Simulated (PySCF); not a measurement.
# C6H9ClSi: what the fields show

The calculation's input:

```
{"job": {"kind": "nmr", "xc": "PBE0", "basis": "pcSseg-1"}, "charge": 0, "multiplicity": 1}
C      3.391767     0.608071    -0.359989
C      2.166707    -0.075172    -0.018317
C      1.144367    -0.649375     0.262876
Si    -0.440129    -1.469678     0.728679
Cl    -0.353866    -1.987198     2.692853
C     -1.872172    -0.266233     0.493371
C     -1.631232     1.127201    -0.023641
C     -2.299242     0.121694    -0.896376
H      4.208277     0.234611     0.257356
H      3.280323     1.678956    -0.189452
H      3.633436     0.438902    -1.409180
H     -0.617522    -2.691938    -0.059414
H     -2.680617    -0.353302     1.211693
H     -0.616639     1.411014    -0.259939
H     -2.223507     1.932523     0.384919
H     -1.741552    -0.277723    -1.730297
H     -3.355399     0.229677    -1.095052
```

Command:

```sh
OMP_NUM_THREADS=1 python probes_run.py task.json out
```

Geometry: GFN2-xTB.

Computed with PySCF 2.14.0, PBE0/pcSseg-1, SCF density, gas phase, non-relativistic.

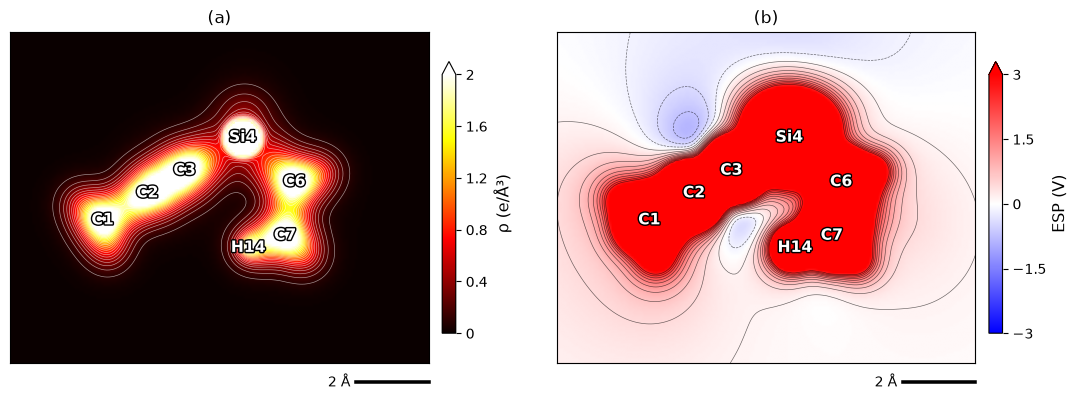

Figure 1. (a) electron density; (b) molecular electrostatic potential on the plane of atoms C3, Si4 and C6.

Read the bonding off the picture.

Answer. The plane passes through C, Si and H nuclei. C–C (1.21 Å): ρ at the midpoint is about 2.7 e/Å³. C–Si (1.84 Å): the density is about 0.94 e/Å³ at the midpoint. C–H (1.08 Å): ρ at the midpoint is about 2 e/Å³. C–Si (1.89 Å): ρ at the midpoint is about 0.95 e/Å³. In this plane, outside the dense part of the molecule, the potential is most negative (−0.9 V) near C3.

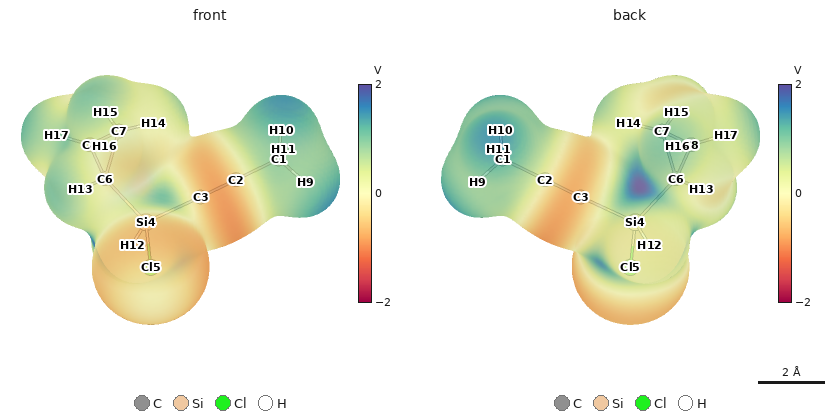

Figure 2. The electrostatic potential painted on the density surface at 0.004 e/bohr³, seen from the front and from behind; red is negative and blue positive.

Where is the surface potential most negative and most positive?

Answer. The most negative region (about −0.9 V) lies over C2 and C3, the most positive (about +1.7 V) over Si4.

Time and hardware: the PBE0/pcSseg-1 NMR shielding run behind this (17 atoms in its input) took 79 s on one thread of Arm Neoverse N1, with a peak memory of 0.85 GiB. The host was shared with other jobs, which can slow a run.
